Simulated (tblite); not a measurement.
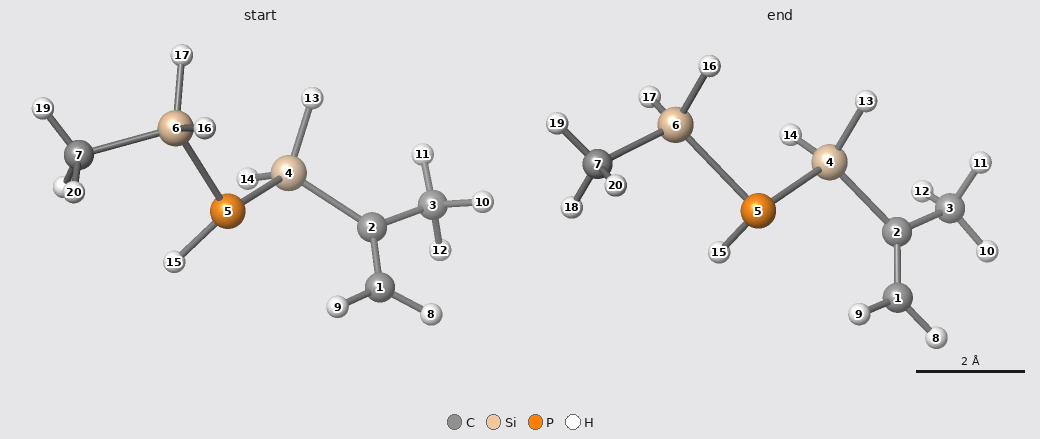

The structure of C$_{4}$H$_{13}$PSi$_{2}$ before (left) and after (right) a relaxation, at one scale.

A ball-and-stick model, seen at a tilt.

Level of theory: GFN2-xTB geometry optimisation, gas phase (tblite 0.8.0). 

### Describe what moved and what it gained.

After 274 geometry steps the energy has fallen by 0.711 eV. H17 moves most after the best rigid fit: 1.84 Å. By element the largest moves are H 1.84 Å, Si 0.70 Å, P 0.42 Å, C 0.27 Å. Near-neighbour distances that change, for instance: P5–H15 1.460 → 1.380 Å, P5–Si6 2.168 → 2.235 Å, Si4–P5 2.184 → 2.231 Å, C3–H12 1.133 → 1.089 Å. Among the angles between lasting bonds that change: Si4–P5–Si6 115.3° → 100.8°, Si6–P5–H15 109.7° → 95.6°, Si4–P5–H15 107.3° → 95.8°. Among other motions, groups turn about C2–C3 by about 55°, P5–Si6 by about 55°, Si4–P5 by about 35°. The run took 13 s on 1 thread of Intel(R) Xeon(R) Processor @ 2.50GHz, on a shared host.
